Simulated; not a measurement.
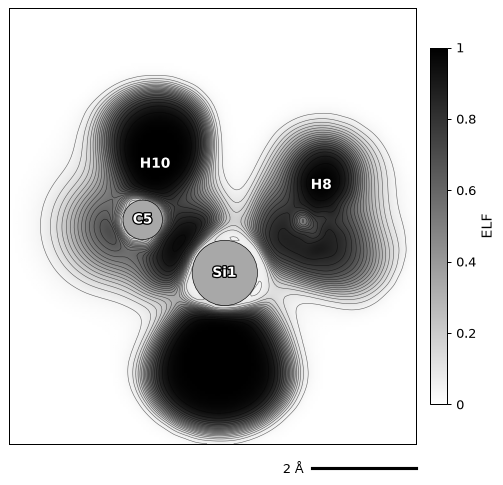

The picture shows: CH$_{7}$OSi···H$_{3}$Si. Electron localisation function on the plane of atoms Si1, C5 and H10. Grey discs cover the atomic cores.

A transition-state structure; geometry: PBE0-D4/def2-TZVP.

Theory: RKS PBE0-D4/def2-TZVPP.

Input

```
crystal:
  periodic: [false, false, false]
  atoms:
    - {symbol: Si, position_ang: [-0.769850, -0.328575, 0.663246]}
    - {symbol: O, position_ang: [-0.331026, -1.857687, -0.298177]}
    - {symbol: H, position_ang: [-1.956191, 0.464107, 0.253544]}
    - {symbol: H, position_ang: [-1.342644, -1.242797, 1.714231]}
    - {symbol: C, position_ang: [0.621480, 0.538829, 1.558989]}
    - {symbol: H, position_ang: [0.164928, -1.297512, -1.021842]}
    - {symbol: Si, position_ang: [0.128261, 0.717740, -1.768292]}
    - {symbol: H, position_ang: [0.122318, -2.601501, 0.132515]}
    - {symbol: H, position_ang: [0.317202, 0.743858, 2.589409]}
    - {symbol: H, position_ang: [1.499033, -0.112871, 1.599488]}
    - {symbol: H, position_ang: [0.914965, 1.468990, 1.073263]}
    - {symbol: H, position_ang: [1.483828, 0.725335, -2.419271]}
    - {symbol: H, position_ang: [-0.850973, 0.693999, -2.903041]}
    - {symbol: H, position_ang: [-0.001330, 2.087985, -1.174062]}
basis:
  gaussian: {orbitals: def2-TZVPP}
hamiltonian: {xc: pbe0, dispersion: d4}
output: {orbitals: {seedname: orbitals}}
```

Command:

```sh
dft run in.yaml --threads 8 --pin off --events-out ev --progress --plain --max-ram 19148MiB
```

What do the fields say about this system?

- The plane passes through Si, C and H nuclei.
- C–Si (1.87 Å): the ELF peaks at about 0.95 between the atoms, as expected for a covalent bond.
- C–H (1.09 Å): the ELF climbs to about 1 towards the hydrogen, as it does in any bond to H: a covalent bond by its length.
- The ELF also peaks beside O2, away from the bonds: lone-pair regions.

Timing: the PBE0-D4/def2-TZVPP run behind this (14 atoms in its input) needed 2.1 s of wall time on 8 threads of Intel Xeon Platinum 8259CL. The host was shared with other jobs. The program was a development build.
